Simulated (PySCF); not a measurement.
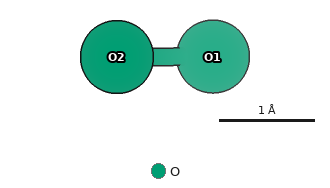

Figure 1. The structure (ball-and-stick view, seen at a tilt; atoms are numbered from 1 in the order of the input). Bond lengths as drawn: O–O 1.19 Å.

# O₂: excited-state calculation

System: O₂.
Method: TDDFT PBE/def2-TZVPD, vertical, gas phase, core orbitals frozen in the response (PySCF 2.14.0).

The run did not end well. The geometry comes from this level: PBE0-D3(BJ)/def2-TZVP.

The program's output
```
coarse grid: 2176 points
cycle   1  E = -150.1791772696  dE =  3.244e-01  |g| = 2.356e-01  |ddm| = 1.370e+00
cycle   2  E = -150.1768995805  dE =  2.278e-03  |g| = 2.824e-01  |ddm| = 1.960e+00
cycle   3  E = -150.1850500634  dE = -8.150e-03  |g| = 1.337e-01  |ddm| = 6.690e-02
cycle   4  E = -150.1801761410  dE =  4.874e-03  |g| = 2.374e-01  |ddm| = 1.964e+00
cycle   5  E = -150.1823222941  dE = -2.146e-03  |g| = 1.983e-01  |ddm| = 1.785e-02
cycle   6  E = -150.1825368486  dE = -2.146e-04  |g| = 1.941e-01  |ddm| = 2.000e-03
cycle   7  E = -150.1815188530  dE =  1.018e-03  |g| = 2.120e-01  |ddm| = 1.959e+00
cycle   8  E = -150.1814563295  dE =  6.252e-05  |g| = 2.133e-01  |ddm| = 1.958e+00
cycle   9  E = -150.1818591830  dE = -4.029e-04  |g| = 2.061e-01  |ddm| = 1.958e+00
cycle  10  E = -150.1841644157  dE = -2.305e-03  |g| = 1.568e-01  |ddm| = 2.140e-02
[... 184 cycles left out ...]
cycle 195  E = -150.1820701044  dE =  4.743e-03  |g| = 2.319e-01  |ddm| = 1.936e+00
cycle 196  E = -150.1835049283  dE = -1.435e-03  |g| = 2.064e-01  |ddm| = 3.670e-01
cycle 197  E = -150.1843371288  dE = -8.322e-04  |g| = 1.905e-01  |ddm| = 1.870e+00
cycle 198  E = -150.1850821777  dE = -7.450e-04  |g| = 1.747e-01  |ddm| = 3.294e-01
cycle 199  E = -150.1854829147  dE = -4.007e-04  |g| = 1.653e-01  |ddm| = 1.955e+00
cycle 200  E = -150.1829303647  dE =  2.553e-03  |g| = 2.169e-01  |ddm| = 3.799e-02
cycle 201  E = -150.1865909318  dE = -3.661e-03  |g| = 1.371e-01  |ddm| = 1.954e+00
cycle 202  E = -150.1842121008  dE =  2.379e-03  |g| = 1.930e-01  |ddm| = 1.119e-01
cycle 203  E = -150.1832390441  dE =  9.731e-04  |g| = 2.116e-01  |ddm| = 8.537e-03
cycle 204  E = -150.1858769562  dE = -2.638e-03  |g| = 1.562e-01  |ddm| = 1.953e+00
```

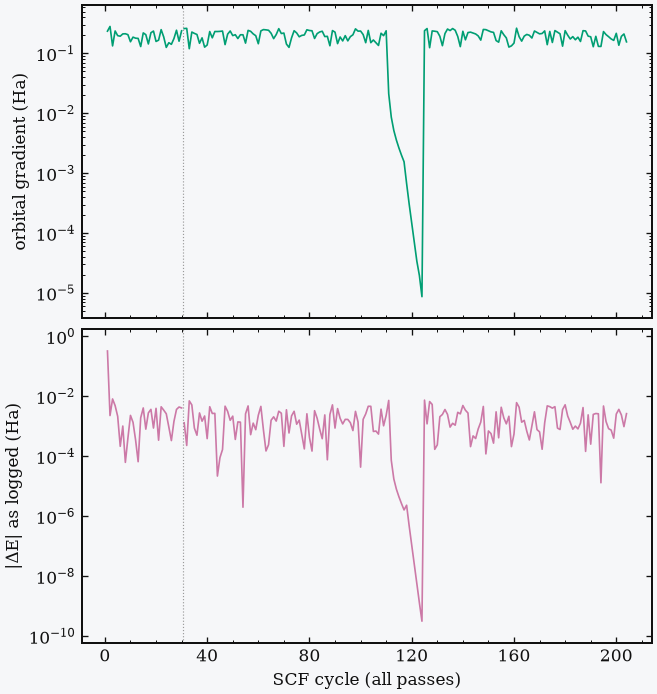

Figure 2. Convergence of the self-consistent field: orbital gradient and size of the energy change against the SCF cycle. The dotted line marks the change from a coarse to the final integration grid. The passes take 30 and 174 cycles. In the last pass the residual stalls near 0.2 and no longer falls.

```
not converged; second-order solver
second-order solver failed: KeyError
SCF not converged, last energy = -150.1858769562
```

The run was set up as follows.

Input file
```
{"job": {"kind": "uv", "xc": "PBE", "basis": "def2-TZVPD", "nstates": 12, "ntriplets": 4}, "charge": 0, "multiplicity": 1}
O      0.000000     0.000000     0.008514
O     -0.000000    -0.000000     1.201306
```

The first line tells a small driver script what to run in PySCF; the rest is the geometry in Å.

What the run reported

```csv
quantity,value
outcome,not converged
total energy,−150.185877 hartree
HOMO,−5.88 eV
LUMO,−5.59 eV
dipole moment,0.01 D
hardware,"2 threads of Intel Xeon @ 2.70GHz, 189 GiB of memory available, shared host"
wall time,19 s (CPU time 54 s)
peak memory,0.33 GiB
```

What went wrong

The run did not converge. Its last values are not results.
